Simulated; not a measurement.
# Ionisation potential and electron affinity of MoSeS (2H monolayer (Janus)), part 2 of 2

Aim: where the band edges of MoSeS (2H monolayer (Janus)) lie below the vacuum, level by level.

Density functionals and G0W0, plane waves, PAW, Coulomb interaction cut off across the vacuum. Known limits of the many-body steps: not at the basis limit; coarse mesh for a sheet; no spin-orbit coupling.

So far. Step 5 (PBE0, 6×6×1 mesh): The gap stands +1.13 eV against PBE, and the valence top moves to (0.333, 0.333, 0.000). Step 6 (G0W0@PBE, 104 bands, 6×6×1 mesh): The gap on the mesh goes from 1.55 eV to 2.20 eV, a correction of +0.65 eV, though a band edge has moved to another state.

## 7. G0W0@PBE, 263 bands, 6×6×1 mesh

Level of this step: G0W0 on PBE, plane waves, PAW; PAW set soft_1.

Another rung: the empty bands reach about as high as the screening cutoff, so the two stay in balance.

File input.yaml:

```yaml
crystal:
  lattice:
    - [3.2515925541, 0.0, 0.0]
    - [-1.625796277, 2.8159617546, 0.0]
    - [0.0, 0.0, 29.7]
  atoms:
    - { symbol: Mo, position: [0.3333333333, 0.6666666667, 0.5029576217] }
    - { symbol: S, position: [0.6666666667, 0.3333333333, 0.554386657] }
    - { symbol: Se, position: [0.6666666667, 0.3333333333, 0.445613343] }
  periodic: [true, true, false]
kpoints:
  mp_grid: { grid: [6, 6, 1] }
hamiltonian:
  xc: pbe
  pseudopotentials: { kind: paw, paw: { folder: soft_1 } }
scf:
  occupations: { method: fixed }
gw:
  n_empty_bands: 245
  ecut_chi: 54.0
  qp_bands: [v2, c2]
  qp_kpoints: band_edges
  screening: { model: contour_deformation }
```

Command:

```console
> dft run input.yaml --threads 4 --pin off --max-ram 17510MiB --backend cpu --events-out ev --progress --plain --runs-dir out
```

Numbers of over 12 decimals in the logs are rounded to 6 here.

What it wrote:

```text
[...]
Crystal: 3 atoms, lattice volume = 271.944 Å³
Basis set: ecut = 420 eV, 5427 PW (Γ)
Bands: 22, of which v1, the nominal top of the filled ones, is band 18 counted from 1 (17 counted from 0)
Symmetry: 6 space group operations
[...]
k-points: 7 of 36 (time reversal used)
[...]
1    20     -3.0863   -13.6794    -3.9519   -18.4681  0.7166    -2.2191    -2.2495  root
[...]
6    17     -7.7325   -19.6450     2.7217   -16.8247  0.6823    -7.8314    -7.8310  root
     6    18     -5.6562   -19.1025     0.5908   -18.7074  0.7128    -5.4614    -5.4606  root
     6    19     -4.0930   -16.0049    -3.4944   -20.3815  0.7086    -3.1817    -3.2108  root
     6    20     -2.8046   -12.9868    -4.1372   -17.9371  0.7146    -1.9613    -1.9915  root
[key lines of the parts left out:]
SCF converged after 10 iterations
Free energy (F): -11329.538306 eV
Fermi energy:    -5.642570 eV
```

The job ended after 70 s (4 threads of Arm Neoverse V1, shared host; peak memory 2 GiB; 4.4 min of CPU time).

This step gave:

```yaml
bands_summed: 263
plane_waves_in_the_screening_matrix: 209
g0w0_gap_on_the_mesh: 2.250 eV
k_of_the_valence_top: 0.3333, 0.3333, 0
k_of_the_conduction_bottom: 0.3333, 0.3333, 0
starting_gap_on_the_mesh: 1.550 eV
least_direct_g0w0_gap_on_the_computed_points: 2.250 eV
```

Against the run with 6×6×1 mesh, 86 empty bands, screening to 27 eV, PAW set soft_1 files, the gap moves by +0.05 eV.

## 8. G0W0@PBE, 545 bands, 6×6×1 mesh

Changes to input.yaml since step 7:

```diff
@@ -17,5 +17,6 @@
   occupations: { method: fixed }
+  convergence: { dr2_threshold: 1.0e-10 }
 gw:
-  n_empty_bands: 245
-  ecut_chi: 54.0
+  n_empty_bands: 527
+  ecut_chi: 90.0
   qp_bands: [v2, c2]
```

What it wrote:

```text
[...]
Crystal: 3 atoms, lattice volume = 271.944 Å³
Basis set: ecut = 420 eV, 5427 PW (Γ)
Bands: 22, of which v1, the nominal top of the filled ones, is band 18 counted from 1 (17 counted from 0)
Symmetry: 6 space group operations
[...]
k-points: 7 of 36 (time reversal used)
[...]
1    20     -3.0862   -13.6794    -4.1719   -18.4681  0.7120    -2.4545    -2.4693  root
[...]
6    17     -7.7323   -19.6449     2.4840   -16.8246  0.6789    -8.0732    -8.0686  root
     6    18     -5.6561   -19.1024     0.3569   -18.7073  0.7086    -5.6942    -5.6942  root
     6    19     -4.0928   -16.0048    -3.7243   -20.3814  0.7030    -3.4264    -3.4405  root
     6    20     -2.8045   -12.9867    -4.3350   -17.9370  0.7108    -2.1733    -2.1891  root
[key lines of the parts left out:]
SCF converged after 13 iterations
Free energy (F): -11329.538306 eV
Fermi energy:    -5.642421 eV
```

It took 6 min on 4 threads; peak memory 5.1 GiB.

Numbers from this step:

| Item | Value |
| --- | --- |
| bands summed | 545 |
| plane waves in the screening matrix | 567 |
| G0W0 gap on the mesh | 2.254 eV |
| k of the valence top | 0.3333, 0.3333, 0 |
| k of the conduction bottom | 0.3333, 0.3333, 0 |
| starting gap on the mesh | 1.550 eV |
| least direct G0W0 gap on the computed points | 2.254 eV |

Against the run with 6×6×1 mesh, 245 empty bands, screening to 54 eV, PAW set soft_1 files, the gap moves by +0.004 eV.

## 9. Edges on one scale

Energies in eV below the vacuum level of the top face. Times are wall times on 4 threads of Arm Neoverse V1, shared host, good to a factor of about two.

```tsv
level	mesh	ionisation potential	electron affinity	difference	time
PBE	6×6×1	6.02	4.47	1.55	4.6 s
r2SCAN	9×9×1	6.22	4.59	1.63	8.2 s
HSE06	6×6×1	6.47	4.45	2.01	49 s
PBE0	6×6×1	6.82	4.14	2.68	47 s
G0W0@PBE, 104 bands	6×6×1	5.39	3.19	2.20	18 s
G0W0@PBE, 263 bands	6×6×1	5.84	3.59	2.25	70 s
G0W0@PBE, 545 bands	6×6×1	6.07	3.82	2.25	6 min
```

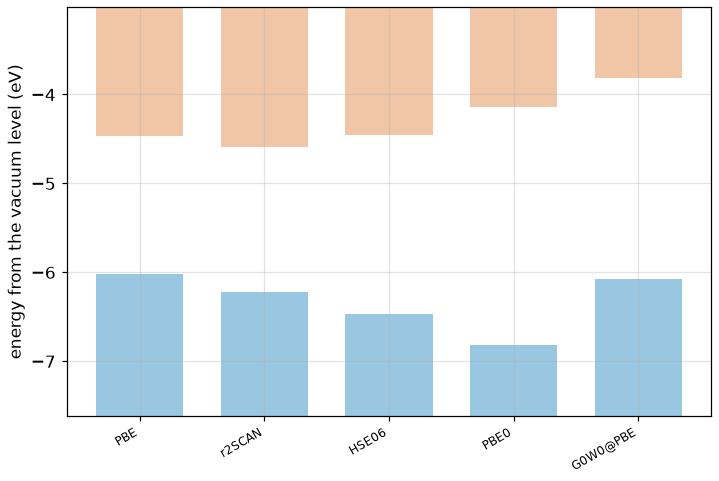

Valence (lower) and conduction (upper) bands against the vacuum level.

## 10. Summary of results

```yaml
pbe: IP 6.02 eV, EA 4.47 eV
r2scan: IP 6.22 eV, EA 4.59 eV
hse06: IP 6.47 eV, EA 4.45 eV
pbe0: IP 6.82 eV, EA 4.14 eV
g0w0_pbe_545_bands_short_of_the_band_limit: IP 6.07 eV, EA 3.82 eV
estimated_g0w0_limit: IP 6.29 eV, EA 4.03 eV
known_limits: not at the basis limit; coarse mesh for a sheet; no spin-orbit coupling
```

What this shows: From 104 to 545 bands the ionisation potential grows by +0.68 eV while the gap changes by +0.05 eV. A line in one over the bands estimates limits of 6.29 eV and 4.03 eV; the pair below gives 6.13 eV for the first, so the estimate is still climbing and is likely low. Against PBE, G0W0 at that limit moves the valence edge by −0.27 eV and the conduction edge by +0.44 eV. The sheet has a dipole: the vacuum levels of its two faces differ (by 0.76 eV in one of the runs), so the bottom face's values shift. Absolute G0W0 levels, the valence edge above all, usually converge more slowly with bands than the gap, and all values hold for this one mesh. The mesh in the plane is coarse for a sheet; gap and any exciton binding can still move on denser ones. The many-body steps are scalar-relativistic: spin-orbit coupling is not in them.

[Paths, hosts, dates, memory and timing lines, banners, echoed tables and standing remarks are left out of the program output.]

[Logs are printed without paths, hosts, clocks, repeated set-up lines and the standing remarks that a program may print on its own settings, such as how far it seeks lower states.]

[Runs of the session that timed out or met a known fault of the program may be left out.]

[Cells called generated may have been cut or substituted from an entry of the Crystallography Open Database or the Materials Project.]

[Hosts, paths, dates, database ids (printed as entryN), source tags and the programs' standing remarks are cut or masked in the printed files.]
